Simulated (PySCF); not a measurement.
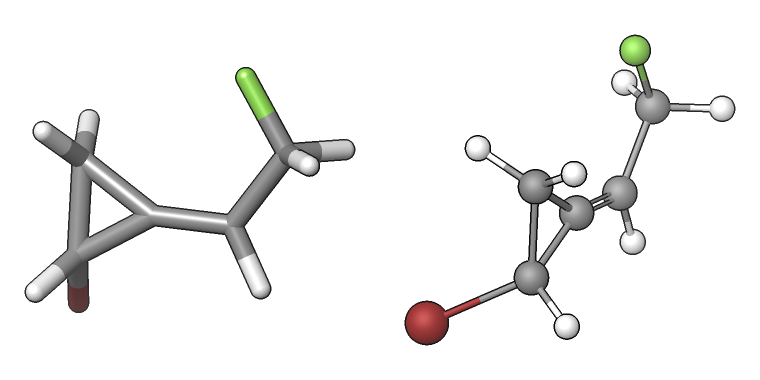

Both panels show the same species. Colours: fluorine green, carbon grey, bromine red, hydrogen white.

The geometry was computed by an optimisation with PBE0-D3(BJ)/def2-SVP. No frequency run is at hand to confirm it as a minimum.

Count the atoms of each element.

C₅H₆BrF, 13 atoms: 5 carbon, 6 hydrogen, 1 bromine and 1 fluorine.

How many bonds of each kind are drawn?

6 C–H, 5 C–C, 1 C–F, 1 C–Br.

Describe its rings.

Independent rings (smallest set): 1 of 3 members.

More results for the same structure follow; atom numbers are the same in all pictures, views and colours differ.

## Geometry

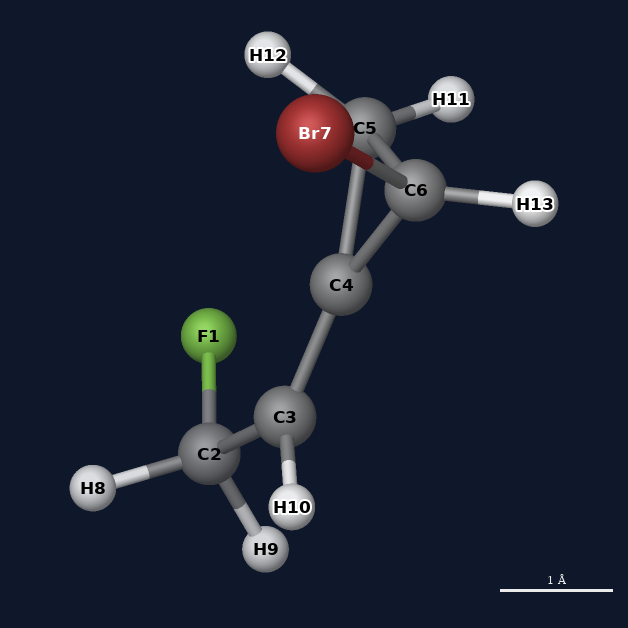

No frequency run is at hand to confirm it as a minimum.

Give the bond lengths.

| bond | length (Å) | order |
| --- | --- | --- |
| F1–C2 | 1.366 | single |
| C2–C3 | 1.491 | single |
| C2–H8 | 1.107 | single |
| C2–H9 | 1.107 | single |
| C3–C4 | 1.323 | double |
| C3–H10 | 1.096 | single |
| C4–C5 | 1.463 | single |
| C4–C6 | 1.454 | single |
| C5–C6 | 1.518 | single |
| C5–H11 | 1.096 | single |
| C5–H12 | 1.096 | single |
| C6–Br7 | 1.919 | single |
| C6–H13 | 1.094 | single |

## Ring current

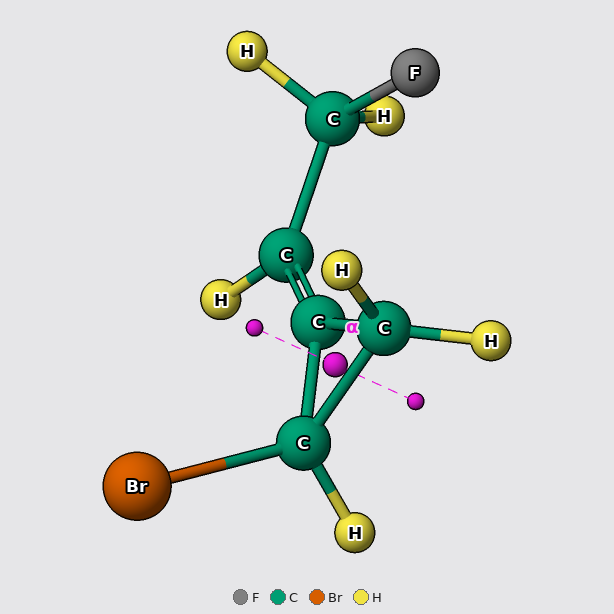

The small points mark where nucleus-independent chemical shifts (NICS) were computed: at the centre of each lettered ring and 1 Å above and below it. No frequency run is at hand to confirm it as a minimum. Properties computed with GIAO PBE0/pcSseg-1 NMR shielding, non-relativistic, IEF-PCM methanol (PySCF 2.14.0).

Give NICS(0), NICS(1) and the out-of-plane component NICS(1)zz for each ring (means of the two sides).

| ring | members | NICS(0) | NICS(1) | NICS(1)zz |
| --- | --- | --- | --- | --- |
| α | C3 | −30.2 | −7.6 | −17.6 |

Values in ppm.

## Charges

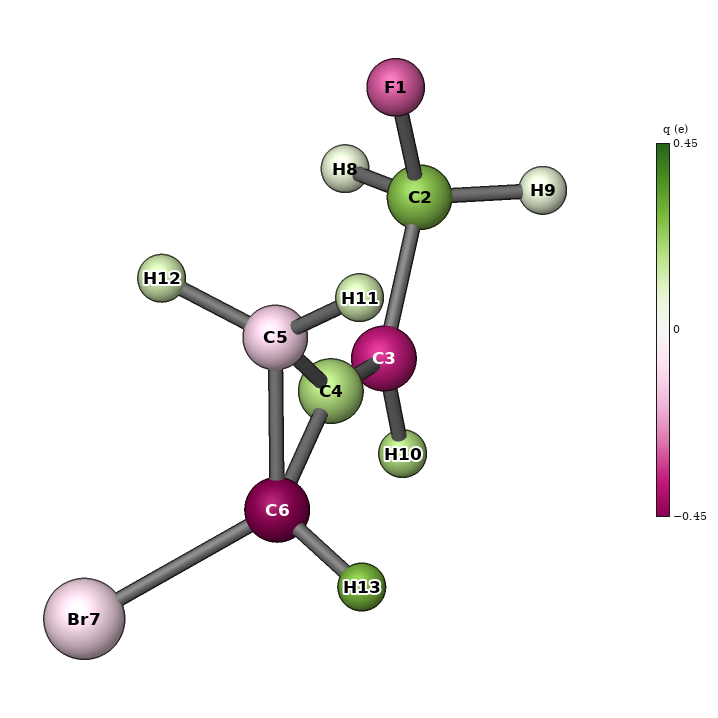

Atoms are coloured by their ESP-fitted charges. No frequency run is at hand to confirm it as a minimum. Properties computed with PBE0/pcSseg-1 in methanol (IEF-PCM) (PySCF 2.14.0).

Give the ESP-fitted charges atom by atom.

```tsv
atom	value (e)
F1	−0.30
C2	0.25
C3	−0.36
C4	0.19
C5	−0.12
C6	−0.44
Br7	−0.09
H8	0.08
H9	0.07
H10	0.19
H11	0.13
H12	0.13
H13	0.27
```

## NMR shielding

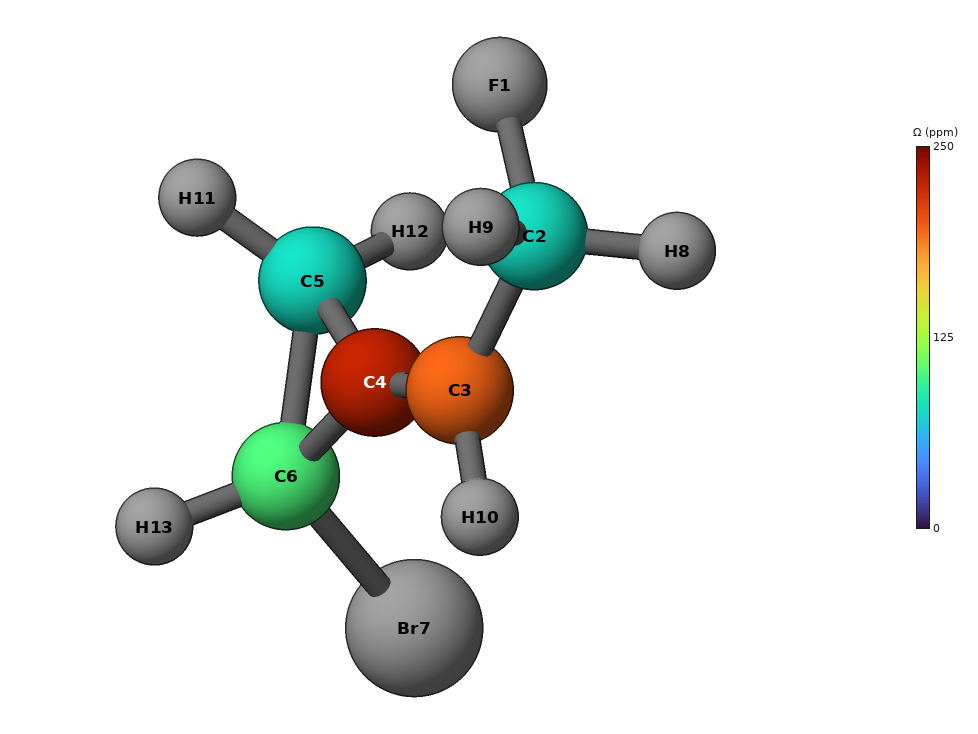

The C atoms are coloured by the span of their shielding tensor. No frequency run is at hand to confirm it as a minimum. Level of theory: GIAO PBE0/pcSseg-1 NMR shielding, non-relativistic, IEF-PCM tetrahydrofuran (PySCF 2.14.0). Principal shieldings σ11 ≤ σ22 ≤ σ33, span Ω = σ33 − σ11, skew κ = 3(σiso − σ22)/Ω.

Which C atom has the most anisotropic shielding?

C4, with a span of 225 ppm.

Give the shielding tensors of the C atoms.

```
atom    σ11    σ22    σ33   σiso      Ω      κ
  C2   70.3   78.0  148.9   99.0   78.6   0.80
  C3  −48.3   61.1  147.3   53.4  195.6  −0.12
  C4  −32.1    7.5  192.8   56.1  224.9   0.65
  C5  130.0  160.9  208.9  166.6   78.9   0.22
  C6  117.5  136.7  219.8  158.0  102.3   0.62
```

Shieldings and span in ppm.

Wall-clock times with 13 atoms in the input: PBE0/pcSseg-1 NMR shielding (2 runs), 53 to 54 s each; PBE0-D3(BJ)/def2-SVP geometry optimisation, 2.1 min. They ran on one thread (processor not recorded). This isn't a like-for-like benchmark.
